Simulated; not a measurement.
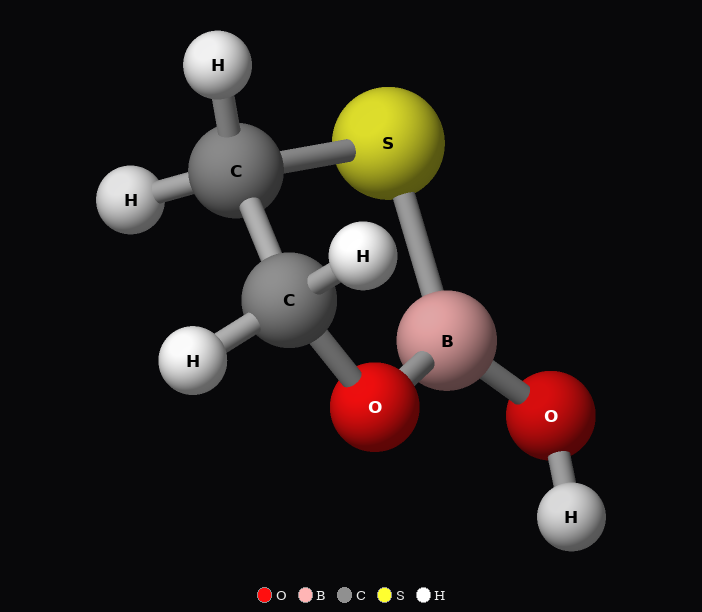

The picture shows a molecular structure as a ball-and-stick model. Every bond is drawn as one stick, whatever its order.

The computed structure is the end point of a PBE0-D4/def2-TZVP optimisation.

**Which formula does it have?**

C2H5BO2S, 11 atoms: 2 carbon, 5 hydrogen, 1 boron, 2 oxygen and 1 sulfur.

**Count the bonded pairs by element.**

4 C–H, 2 B–O, 1 C–O, 1 C–C, 1 C–S, 1 B–S, 1 O–H.

**Describe its rings.**

Independent rings (smallest set): 1 of 5 members.

**Give the symmetry (Schoenflies symbol).**

C1.

**Write the SMILES.**

OB1OCCS1

More results for the same structure follow; atom numbers are the same in all pictures, views and colours differ.

### Shape

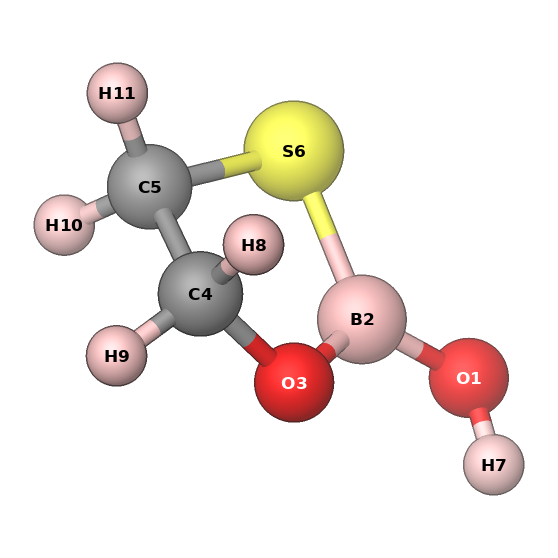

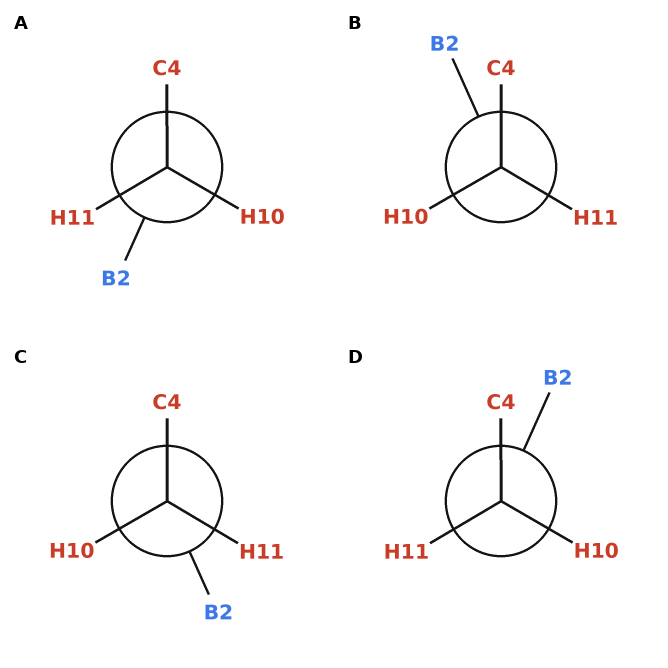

Atoms fade into the background with distance from the viewer. Bonds that would overlap in a projection are set slightly apart.

**Which Newman projection shows the view along C5–S6, with C5 in front?**

D. The torsion angle C4–C5–S6–B2 is 24°, synperiplanar.

### Levels of theory compared

Program: an electronic-structure code.

At this fixed geometry, give dipole (D), HOMO–LUMO gap (eV) at these levels: B3LYP-D4/def2-TZVPP; PBE-D4/def2-TZVPP; r2SCAN-D4/def2-TZVPP; ωB97M-V/def2-TZVPP.

```json
{"level": "B3LYP-D4/def2-TZVPP", "dipole (D)": "2.51", "HOMO–LUMO gap (eV)": "7.13"}
{"level": "PBE-D4/def2-TZVPP", "dipole (D)": "2.46", "HOMO–LUMO gap (eV)": "5.44"}
{"level": "r2SCAN-D4/def2-TZVPP", "dipole (D)": "2.56", "HOMO–LUMO gap (eV)": "6.05"}
{"level": "ωB97M-V/def2-TZVPP", "dipole (D)": "2.50", "HOMO–LUMO gap (eV)": "11.38"}
```

### Thermal motion

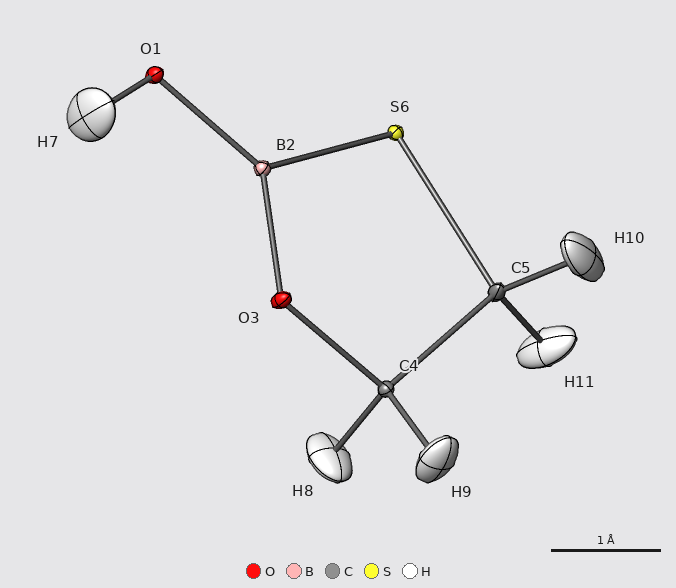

Displacement ellipsoids at the 50 % level, from the internal vibrations of the free molecule (harmonic, no overall translation or rotation; no half-axis is drawn under 0.075 Å). Vibrations computed with RKS PBE0-D4/def2-TZVP. Temperature: 298 K.

Give the displacement parameters, one line for each set of equivalent atoms.

| atom | U_eq (Å²) | rms amplitudes (Å) |
| --- | --- | --- |
| O1 | 0.0027 | 0.037, 0.048, 0.067 |
| B2 | 0.0020 | 0.037, 0.041, 0.054 |
| O3 | 0.0028 | 0.032, 0.040, 0.076 |
| C4 | 0.0021 | 0.038, 0.038, 0.057 |
| C5 | 0.0035 | 0.037, 0.041, 0.086 |
| S6 | 0.0011 | 0.024, 0.031, 0.040 |
| H7 | 0.0242 | 0.077, 0.152, 0.209 |
| H8 | 0.0211 | 0.081, 0.136, 0.196 |
| H9 | 0.0185 | 0.083, 0.119, 0.186 |
| H10 | 0.0239 | 0.088, 0.123, 0.221 |
| H11 | 0.0239 | 0.085, 0.124, 0.221 |

### Vibrations

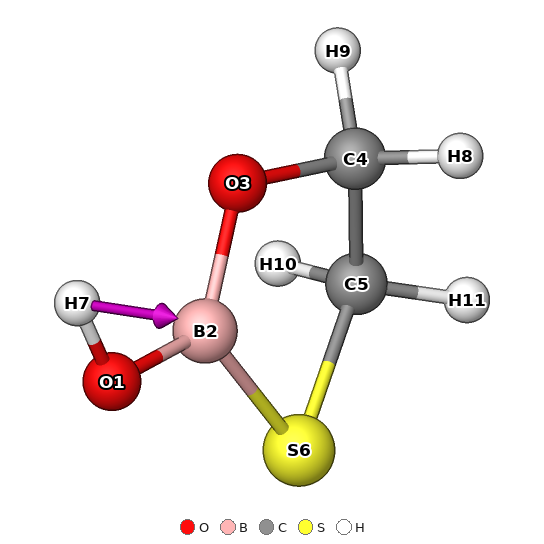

The arrows show one normal mode. Harmonic vibrations computed with RKS PBE0-D4/def2-TZVP at a stationary point of the same level.

**Describe the motion.**

A torsion or out-of-plane motion in which bond lengths and bond angles hardly change.

**At what wavenumber does it lie?**

475 cm⁻¹; it is mode 5 of 27 counted from the lowest.

Wall-clock times with 11 atoms in the input: PBE-D4/def2-TZVPP single point, 2.1 s; B3LYP-D4/def2-TZVPP single point, 3.1 s; r2SCAN-D4/def2-TZVPP single point, 3.3 s; wB97M-V/def2-TZVPP single point, 6.5 s; PBE0-D4/def2-TZVP relaxation, 20 s; PBE0-D4/def2-TZVP vibrational analysis, 2 min. They ran on 4 threads (processor not recorded). Each time covers all that its run computed. The program was a development build.
